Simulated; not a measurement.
## Molecular dynamics, with input and output: BNH4 (part 1 of 3)

System: BNH4.
Method: RKS revPBE/def2-SVP.

It belongs to a series of runs on one base structure; here: dynamics from the highest image of the converged band.

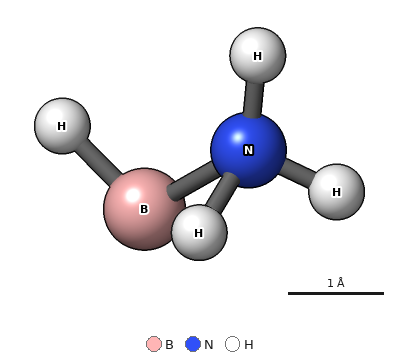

Figure 1. The starting structure (ball-and-stick view, seen at a tilt).

Input file
```yaml
crystal:
  periodic: [false, false, false]
  atoms:
    - { symbol: B, position_ang: [0.229498, 0.538732, -0.129668] }
    - { symbol: "N", position_ang: [0.807968, -0.029984, 1.195118] }
    - { symbol: H, position_ang: [0.333718, -0.612377, 1.946005] }
    - { symbol: H, position_ang: [1.582236, 0.5039, 1.609995] }
    - { symbol: H, position_ang: [1.403457, -0.43582, 0.299261] }
    - { symbol: H, position_ang: [-0.893677, 0.03555, -0.23311] }
basis:
  gaussian: { orbitals: def2-SVP }
hamiltonian:
  xc: revpbe
md:
  timestep: 0.5
  n_steps: 200
  ensemble: nve
  temperature: 100.0
  initial_velocities: maxwell_boltzmann
  seed: 4076
```

Run on 1 thread of Arm Neoverse V2, 24 GiB of memory available, shared host.

Launched with:
```bash
dft run input.yaml --threads 1 --pin off --max-ram 2048MiB --backend cpu --events-out ev --progress --plain --runs-dir out
```

Output
```
Engine: dft, aarch64-unknown-linux-gnu
Functional definition: revPBE
  parameter kappa = 1.245
  parameter beta = 0.06672455060314922
  exchange = pbe_x(kappa = kappa, mu = beta*pi^2/3)
  correlation = pbe_c(beta = beta)
558 factors; their error is unknown
mean field evaluation 1: about -2220.5638 eV, gradient 4.4e1 eV
mean field evaluation 2: about -2213.6773 eV, gradient 6.8e1 eV
mean field evaluation 4: about -2225.0993 eV, gradient 6.3e0 eV
mean field evaluation 8: about -2225.2358 eV, gradient 2.1e-1 eV
mean field -2225.23586336 eV, -81.7759096593 hartree, gradient 6.0e-5 eV, S^2 0.000000; 0 other end points of the search recorded, 0 dependent functions left out
the calculation of the forces begins
reference -2225.23589792 eV, -81.7759109296 hartree; 8, 8 occupied and 40, 40 virtual orbitals, 558 factors
md step     0: t =     0.00 fs  T =   100.0 K  F+E_penalty+E_count = -2225.23586336 eV  E_kin = 0.051704 eV  conserved = -2225.18415936 eV  (24 SCF iters)
these checks for a lower state are left out or cut short: starts, cluster_reference, orbital_swaps, neighbouring_geometries, increment
558 factors; their error is unknown
mean field evaluation 16: about -2225.2594 eV, gradient 5.6e-1 eV
mean field -2225.23406159 eV, -81.7758434455 hartree, gradient 1.8e-5 eV, S^2 0.000000; 0 other end points of the search recorded, 0 dependent functions left out
the calculation of the forces begins
reference -2225.23409619 eV, -81.7758447173 hartree; 8, 8 occupied and 40, 40 virtual orbitals, 558 factors
md step     1: t =     0.50 fs  T =    96.6 K  F+E_penalty+E_count = -2225.23406159 eV  E_kin = 0.049953 eV  conserved = -2225.18410888 eV  (29 SCF iters)
[... from here on the SCF iterations and repeated set-up lines of each step are left out, up to the last step ...]
md step     2: t =     1.00 fs  T =    87.5 K  F+E_penalty+E_count = -2225.22927673 eV  E_kin = 0.045259 eV  conserved = -2225.18401748 eV  (29 SCF iters)
md step     3: t =     1.50 fs  T =    75.4 K  F+E_penalty+E_count = -2225.22288012 eV  E_kin = 0.038965 eV  conserved = -2225.18391475 eV  (30 SCF iters)
md step     4: t =     2.00 fs  T =    63.1 K  F+E_penalty+E_count = -2225.21645283 eV  E_kin = 0.032626 eV  conserved = -2225.18382648 eV  (30 SCF iters)
md step     5: t =     2.50 fs  T =    53.4 K  F+E_penalty+E_count = -2225.21137415 eV  E_kin = 0.027605 eV  conserved = -2225.18376962 eV  (30 SCF iters)
md step     6: t =     3.00 fs  T =    47.9 K  F+E_penalty+E_count = -2225.20854158 eV  E_kin = 0.024790 eV  conserved = -2225.18375164 eV  (30 SCF iters)
md step     7: t =     3.50 fs  T =    47.3 K  F+E_penalty+E_count = -2225.20824496 eV  E_kin = 0.024474 eV  conserved = -2225.18377123 eV  (30 SCF iters)
md step     8: t =     4.00 fs  T =    51.0 K  F+E_penalty+E_count = -2225.21017844 eV  E_kin = 0.026357 eV  conserved = -2225.18382178 eV  (30 SCF iters)
md step     9: t =     4.50 fs  T =    57.4 K  F+E_penalty+E_count = -2225.21354581 eV  E_kin = 0.029652 eV  conserved = -2225.18389343 eV  (30 SCF iters)
md step    10: t =     5.00 fs  T =    64.3 K  F+E_penalty+E_count = -2225.21722305 eV  E_kin = 0.033249 eV  conserved = -2225.18397425 eV  (29 SCF iters)
md step    11: t =     5.50 fs  T =    69.5 K  F+E_penalty+E_count = -2225.21996144 eV  E_kin = 0.035913 eV  conserved = -2225.18404884 eV  (30 SCF iters)
md step    12: t =     6.00 fs  T =    70.7 K  F+E_penalty+E_count = -2225.22064017 eV  E_kin = 0.036542 eV  conserved = -2225.18409829 eV  (30 SCF iters)
md step    13: t =     6.50 fs  T =    66.7 K  F+E_penalty+E_count = -2225.21856615 eV  E_kin = 0.034463 eV  conserved = -2225.18410277 eV  (30 SCF iters)
md step    14: t =     7.00 fs  T =    57.5 K  F+E_penalty+E_count = -2225.21377051 eV  E_kin = 0.029720 eV  conserved = -2225.18405004 eV  (29 SCF iters)
md step    15: t =     7.50 fs  T =    44.9 K  F+E_penalty+E_count = -2225.20717212 eV  E_kin = 0.023225 eV  conserved = -2225.18394697 eV  (29 SCF iters)
md step    16: t =     8.00 fs  T =    32.1 K  F+E_penalty+E_count = -2225.20044186 eV  E_kin = 0.016616 eV  conserved = -2225.18382597 eV  (25 SCF iters)
md step    17: t =     8.50 fs  T =    22.7 K  F+E_penalty+E_count = -2225.19548812 eV  E_kin = 0.011752 eV  conserved = -2225.18373618 eV  (30 SCF iters)
md step    18: t =     9.00 fs  T =    19.3 K  F+E_penalty+E_count = -2225.19370807 eV  E_kin = 0.009989 eV  conserved = -2225.18371870 eV  (30 SCF iters)
md step    19: t =     9.50 fs  T =    22.4 K  F+E_penalty+E_count = -2225.19537341 eV  E_kin = 0.011592 eV  conserved = -2225.18378119 eV  (30 SCF iters)
md step    20: t =    10.00 fs  T =    30.2 K  F+E_penalty+E_count = -2225.19951905 eV  E_kin = 0.015627 eV  conserved = -2225.18389239 eV  (30 SCF iters)
md step    21: t =    10.50 fs  T =    39.5 K  F+E_penalty+E_count = -2225.20441090 eV  E_kin = 0.020409 eV  conserved = -2225.18400207 eV  (30 SCF iters)
md step    22: t =    11.00 fs  T =    46.9 K  F+E_penalty+E_count = -2225.20830288 eV  E_kin = 0.024233 eV  conserved = -2225.18407001 eV  (29 SCF iters)
md step    23: t =    11.50 fs  T =    50.2 K  F+E_penalty+E_count = -2225.21005892 eV  E_kin = 0.025976 eV  conserved = -2225.18408248 eV  (29 SCF iters)
md step    24: t =    12.00 fs  T =    49.0 K  F+E_penalty+E_count = -2225.20938779 eV  E_kin = 0.025338 eV  conserved = -2225.18404937 eV  (29 SCF iters)
md step    25: t =    12.50 fs  T =    44.0 K  F+E_penalty+E_count = -2225.20671888 eV  E_kin = 0.022728 eV  conserved = -2225.18399063 eV  (29 SCF iters)
md step    26: t =    13.00 fs  T =    36.7 K  F+E_penalty+E_count = -2225.20291148 eV  E_kin = 0.018987 eV  conserved = -2225.18392428 eV  (30 SCF iters)
md step    27: t =    13.50 fs  T =    29.2 K  F+E_penalty+E_count = -2225.19897687 eV  E_kin = 0.015115 eV  conserved = -2225.18386190 eV  (30 SCF iters)
md step    28: t =    14.00 fs  T =    23.4 K  F+E_penalty+E_count = -2225.19588771 eV  E_kin = 0.012077 eV  conserved = -2225.18381028 eV  (30 SCF iters)
md step    29: t =    14.50 fs  T =    20.7 K  F+E_penalty+E_count = -2225.19445829 eV  E_kin = 0.010684 eV  conserved = -2225.18377470 eV  (30 SCF iters)
md step    30: t =    15.00 fs  T =    22.2 K  F+E_penalty+E_count = -2225.19524969 eV  E_kin = 0.011489 eV  conserved = -2225.18376108 eV  (30 SCF iters)
md step    31: t =    15.50 fs  T =    28.4 K  F+E_penalty+E_count = -2225.19847385 eV  E_kin = 0.014699 eV  conserved = -2225.18377489 eV  (30 SCF iters)
md step    32: t =    16.00 fs  T =    38.9 K  F+E_penalty+E_count = -2225.20390900 eV  E_kin = 0.020091 eV  conserved = -2225.18381845 eV  (29 SCF iters)
md step    33: t =    16.50 fs  T =    52.2 K  F+E_penalty+E_count = -2225.21086804 eV  E_kin = 0.026980 eV  conserved = -2225.18388812 eV  (26 SCF iters)
md step    34: t =    17.00 fs  T =    66.3 K  F+E_penalty+E_count = -2225.21826906 eV  E_kin = 0.034298 eV  conserved = -2225.18397095 eV  (29 SCF iters)
md step    35: t =    17.50 fs  T =    78.9 K  F+E_penalty+E_count = -2225.22484806 eV  E_kin = 0.040803 eV  conserved = -2225.18404480 eV  (30 SCF iters)
md step    36: t =    18.00 fs  T =    87.9 K  F+E_penalty+E_count = -2225.22951016 eV  E_kin = 0.045428 eV  conserved = -2225.18408245 eV  (30 SCF iters)
md step    37: t =    18.50 fs  T =    92.2 K  F+E_penalty+E_count = -2225.23174868 eV  E_kin = 0.047687 eV  conserved = -2225.18406124 eV  (30 SCF iters)
md step    38: t =    19.00 fs  T =    92.8 K  F+E_penalty+E_count = -2225.23198028 eV  E_kin = 0.048004 eV  conserved = -2225.18397622 eV  (30 SCF iters)
md step    39: t =    19.50 fs  T =    92.4 K  F+E_penalty+E_count = -2225.23160058 eV  E_kin = 0.047751 eV  conserved = -2225.18384937 eV  (30 SCF iters)
md step    40: t =    20.00 fs  T =    94.6 K  F+E_penalty+E_count = -2225.23262857 eV  E_kin = 0.048902 eV  conserved = -2225.18372664 eV  (29 SCF iters)
md step    41: t =    20.50 fs  T =   103.2 K  F+E_penalty+E_count = -2225.23699832 eV  E_kin = 0.053340 eV  conserved = -2225.18365854 eV  (29 SCF iters)
md step    42: t =    21.00 fs  T =   120.1 K  F+E_penalty+E_count = -2225.24579141 eV  E_kin = 0.062117 eV  conserved = -2225.18367411 eV  (29 SCF iters)
md step    43: t =    21.50 fs  T =   145.1 K  F+E_penalty+E_count = -2225.25879511 eV  E_kin = 0.075029 eV  conserved = -2225.18376564 eV  (29 SCF iters)
md step    44: t =    22.00 fs  T =   175.5 K  F+E_penalty+E_count = -2225.27461302 eV  E_kin = 0.090718 eV  conserved = -2225.18389468 eV  (29 SCF iters)
md step    45: t =    22.50 fs  T =   207.4 K  F+E_penalty+E_count = -2225.29124369 eV  E_kin = 0.107230 eV  conserved = -2225.18401371 eV  (29 SCF iters)
md step    46: t =    23.00 fs  T =   237.4 K  F+E_penalty+E_count = -2225.30681082 eV  E_kin = 0.122723 eV  conserved = -2225.18408764 eV  (29 SCF iters)
md step    47: t =    23.50 fs  T =   263.1 K  F+E_penalty+E_count = -2225.32011943 eV  E_kin = 0.136015 eV  conserved = -2225.18410403 eV  (28 SCF iters)
md step    48: t =    24.00 fs  T =   283.9 K  F+E_penalty+E_count = -2225.33087289 eV  E_kin = 0.146802 eV  conserved = -2225.18407103 eV  (29 SCF iters)
md step    49: t =    24.50 fs  T =   300.9 K  F+E_penalty+E_count = -2225.33956831 eV  E_kin = 0.155559 eV  conserved = -2225.18400889 eV  (29 SCF iters)
md step    50: t =    25.00 fs  T =   315.7 K  F+E_penalty+E_count = -2225.34719182 eV  E_kin = 0.163251 eV  conserved = -2225.18394106 eV  (29 SCF iters)
md step    51: t =    25.50 fs  T =   330.7 K  F+E_penalty+E_count = -2225.35485082 eV  E_kin = 0.170963 eV  conserved = -2225.18388757 eV  (26 SCF iters)
md step    52: t =    26.00 fs  T =   347.3 K  F+E_penalty+E_count = -2225.36344736 eV  E_kin = 0.179585 eV  conserved = -2225.18386225 eV  (29 SCF iters)
md step    53: t =    26.50 fs  T =   366.7 K  F+E_penalty+E_count = -2225.37344989 eV  E_kin = 0.189579 eV  conserved = -2225.18387101 eV  (29 SCF iters)
md step    54: t =    27.00 fs  T =   388.5 K  F+E_penalty+E_count = -2225.38478867 eV  E_kin = 0.200876 eV  conserved = -2225.18391227 eV  (28 SCF iters)
md step    55: t =    27.50 fs  T =   411.8 K  F+E_penalty+E_count = -2225.39687508 eV  E_kin = 0.212897 eV  conserved = -2225.18397776 eV  (29 SCF iters)
md step    56: t =    28.00 fs  T =   434.5 K  F+E_penalty+E_count = -2225.40873199 eV  E_kin = 0.224678 eV  conserved = -2225.18405399 eV  (29 SCF iters)
md step    57: t =    28.50 fs  T =   454.7 K  F+E_penalty+E_count = -2225.41920966 eV  E_kin = 0.235085 eV  conserved = -2225.18412470 eV  (29 SCF iters)
md step    58: t =    29.00 fs  T =   470.1 K  F+E_penalty+E_count = -2225.42724819 eV  E_kin = 0.243075 eV  conserved = -2225.18417323 eV  (29 SCF iters)
md step    59: t =    29.50 fs  T =   479.6 K  F+E_penalty+E_count = -2225.43214022 eV  E_kin = 0.247954 eV  conserved = -2225.18418622 eV  (29 SCF iters)
md step    60: t =    30.00 fs  T =   482.7 K  F+E_penalty+E_count = -2225.43374010 eV  E_kin = 0.249584 eV  conserved = -2225.18415611 eV  (29 SCF iters)
md step    61: t =    30.50 fs  T =   480.6 K  F+E_penalty+E_count = -2225.43257280 eV  E_kin = 0.248488 eV  conserved = -2225.18408435 eV  (29 SCF iters)
md step    62: t =    31.00 fs  T =   475.4 K  F+E_penalty+E_count = -2225.42979865 eV  E_kin = 0.245815 eV  conserved = -2225.18398338 eV  (29 SCF iters)
md step    63: t =    31.50 fs  T =   470.2 K  F+E_penalty+E_count = -2225.42700229 eV  E_kin = 0.243124 eV  conserved = -2225.18387787 eV  (29 SCF iters)
md step    64: t =    32.00 fs  T =   468.0 K  F+E_penalty+E_count = -2225.42579966 eV  E_kin = 0.241999 eV  conserved = -2225.18380108 eV  (30 SCF iters)
md step    65: t =    32.50 fs  T =   471.0 K  F+E_penalty+E_count = -2225.42732990 eV  E_kin = 0.243546 eV  conserved = -2225.18378368 eV  (29 SCF iters)
md step    66: t =    33.00 fs  T =   479.6 K  F+E_penalty+E_count = -2225.43180475 eV  E_kin = 0.247967 eV  conserved = -2225.18383815 eV  (29 SCF iters)
md step    67: t =    33.50 fs  T =   492.0 K  F+E_penalty+E_count = -2225.43834330 eV  E_kin = 0.254395 eV  conserved = -2225.18394858 eV  (29 SCF iters)
md step    68: t =    34.00 fs  T =   505.1 K  F+E_penalty+E_count = -2225.44523124 eV  E_kin = 0.261155 eV  conserved = -2225.18407580 eV  (27 SCF iters)
md step    69: t =    34.50 fs  T =   515.1 K  F+E_penalty+E_count = -2225.45052311 eV  E_kin = 0.266347 eV  conserved = -2225.18417577 eV  (27 SCF iters)
md step    70: t =    35.00 fs  T =   519.3 K  F+E_penalty+E_count = -2225.45271265 eV  E_kin = 0.268494 eV  conserved = -2225.18421884 eV  (29 SCF iters)
md step    71: t =    35.50 fs  T =   516.4 K  F+E_penalty+E_count = -2225.45118013 eV  E_kin = 0.266980 eV  conserved = -2225.18420003 eV  (29 SCF iters)
md step    72: t =    36.00 fs  T =   507.0 K  F+E_penalty+E_count = -2225.44627283 eV  E_kin = 0.262138 eV  conserved = -2225.18413456 eV  (29 SCF iters)
md step    73: t =    36.50 fs  T =   493.2 K  F+E_penalty+E_count = -2225.43907263 eV  E_kin = 0.255025 eV  conserved = -2225.18404723 eV  (30 SCF iters)
md step    74: t =    37.00 fs  T =   477.8 K  F+E_penalty+E_count = -2225.43100942 eV  E_kin = 0.247047 eV  conserved = -2225.18396207 eV  (29 SCF iters)
md step    75: t =    37.50 fs  T =   463.4 K  F+E_penalty+E_count = -2225.42347829 eV  E_kin = 0.239582 eV  conserved = -2225.18389676 eV  (30 SCF iters)
md step    76: t =    38.00 fs  T =   452.0 K  F+E_penalty+E_count = -2225.41755112 eV  E_kin = 0.233689 eV  conserved = -2225.18386198 eV  (29 SCF iters)
md step    77: t =    38.50 fs  T =   444.7 K  F+E_penalty+E_count = -2225.41379768 eV  E_kin = 0.229934 eV  conserved = -2225.18386372 eV  (29 SCF iters)
md step    78: t =    39.00 fs  T =   441.5 K  F+E_penalty+E_count = -2225.41218737 eV  E_kin = 0.228282 eV  conserved = -2225.18390523 eV  (30 SCF iters)
md step    79: t =    39.50 fs  T =   441.1 K  F+E_penalty+E_count = -2225.41204549 eV  E_kin = 0.228060 eV  conserved = -2225.18398573 eV  (30 SCF iters)
md step    80: t =    40.00 fs  T =   441.0 K  F+E_penalty+E_count = -2225.41208572 eV  E_kin = 0.227991 eV  conserved = -2225.18409468 eV  (29 SCF iters)
md step    81: t =    40.50 fs  T =   437.9 K  F+E_penalty+E_count = -2225.41060298 eV  E_kin = 0.226399 eV  conserved = -2225.18420433 eV  (30 SCF iters)
md step    82: t =    41.00 fs  T =   428.7 K  F+E_penalty+E_count = -2225.40592705 eV  E_kin = 0.221658 eV  conserved = -2225.18426881 eV  (30 SCF iters)
md step    83: t =    41.50 fs  T =   411.8 K  F+E_penalty+E_count = -2225.39713245 eV  E_kin = 0.212893 eV  conserved = -2225.18423923 eV  (29 SCF iters)
md step    84: t =    42.00 fs  T =   388.1 K  F+E_penalty+E_count = -2225.38475911 eV  E_kin = 0.200663 eV  conserved = -2225.18409632 eV  (30 SCF iters)
md step    85: t =    42.50 fs  T =   362.0 K  F+E_penalty+E_count = -2225.37105856 eV  E_kin = 0.187177 eV  conserved = -2225.18388164 eV  (30 SCF iters)
md step    86: t =    43.00 fs  T =   339.7 K  F+E_penalty+E_count = -2225.35932641 eV  E_kin = 0.175632 eV  conserved = -2225.18369407 eV  (29 SCF iters)
md step    87: t =    43.50 fs  T =   326.4 K  F+E_penalty+E_count = -2225.35240948 eV  E_kin = 0.168775 eV  conserved = -2225.18363450 eV  (29 SCF iters)
md step    88: t =    44.00 fs  T =   323.9 K  F+E_penalty+E_count = -2225.35120968 eV  E_kin = 0.167476 eV  conserved = -2225.18373399 eV  (26 SCF iters)
md step    89: t =    44.50 fs  T =   329.4 K  F+E_penalty+E_count = -2225.35422250 eV  E_kin = 0.170292 eV  conserved = -2225.18393024 eV  (27 SCF iters)
md step    90: t =    45.00 fs  T =   337.2 K  F+E_penalty+E_count = -2225.35844935 eV  E_kin = 0.174334 eV  conserved = -2225.18411557 eV  (28 SCF iters)
md step    91: t =    45.50 fs  T =   341.9 K  F+E_penalty+E_count = -2225.36100320 eV  E_kin = 0.176794 eV  conserved = -2225.18420910 eV  (27 SCF iters)
md step    92: t =    46.00 fs  T =   340.7 K  F+E_penalty+E_count = -2225.36035820 eV  E_kin = 0.176165 eV  conserved = -2225.18419284 eV  (27 SCF iters)
md step    93: t =    46.50 fs  T =   333.8 K  F+E_penalty+E_count = -2225.35667763 eV  E_kin = 0.172578 eV  conserved = -2225.18409959 eV  (27 SCF iters)
md step    94: t =    47.00 fs  T =   323.7 K  F+E_penalty+E_count = -2225.35135878 eV  E_kin = 0.167379 eV  conserved = -2225.18397974 eV  (29 SCF iters)
md step    95: t =    47.50 fs  T =   314.1 K  F+E_penalty+E_count = -2225.34626931 eV  E_kin = 0.162393 eV  conserved = -2225.18387614 eV  (29 SCF iters)
md step    96: t =    48.00 fs  T =   308.0 K  F+E_penalty+E_count = -2225.34306137 eV  E_kin = 0.159245 eV  conserved = -2225.18381661 eV  (29 SCF iters)
md step    97: t =    48.50 fs  T =   307.3 K  F+E_penalty+E_count = -2225.34270707 eV  E_kin = 0.158891 eV  conserved = -2225.18381610 eV  (29 SCF iters)
md step    98: t =    49.00 fs  T =   312.1 K  F+E_penalty+E_count = -2225.34524154 eV  E_kin = 0.161362 eV  conserved = -2225.18387965 eV  (27 SCF iters)
md step    99: t =    49.50 fs  T =   320.5 K  F+E_penalty+E_count = -2225.34968632 eV  E_kin = 0.165687 eV  conserved = -2225.18399903 eV  (29 SCF iters)
md step   100: t =    50.00 fs  T =   328.9 K  F+E_penalty+E_count = -2225.35420449 eV  E_kin = 0.170059 eV  conserved = -2225.18414513 eV  (29 SCF iters)
md step   101: t =    50.50 fs  T =   333.3 K  F+E_penalty+E_count = -2225.35658763 eV  E_kin = 0.172323 eV  conserved = -2225.18426512 eV  (27 SCF iters)
md step   102: t =    51.00 fs  T =   330.3 K  F+E_penalty+E_count = -2225.35509284 eV  E_kin = 0.170797 eV  conserved = -2225.18429554 eV  (27 SCF iters)
md step   103: t =    51.50 fs  T =   319.5 K  F+E_penalty+E_count = -2225.34940299 eV  E_kin = 0.165207 eV  conserved = -2225.18419590 eV  (27 SCF iters)
md step   104: t =    52.00 fs  T =   304.0 K  F+E_penalty+E_count = -2225.34119276 eV  E_kin = 0.157204 eV  conserved = -2225.18398855 eV  (27 SCF iters)
md step   105: t =    52.50 fs  T =   290.0 K  F+E_penalty+E_count = -2225.33373002 eV  E_kin = 0.149961 eV  conserved = -2225.18376865 eV  (25 SCF iters)
md step   106: t =    53.00 fs  T =   283.8 K  F+E_penalty+E_count = -2225.33040482 eV  E_kin = 0.146747 eV  conserved = -2225.18365757 eV  (28 SCF iters)
md step   107: t =    53.50 fs  T =   288.5 K  F+E_penalty+E_count = -2225.33291009 eV  E_kin = 0.149190 eV  conserved = -2225.18372009 eV  (26 SCF iters)
md step   108: t =    54.00 fs  T =   302.4 K  F+E_penalty+E_count = -2225.34028206 eV  E_kin = 0.156366 eV  conserved = -2225.18391651 eV  (27 SCF iters)
```
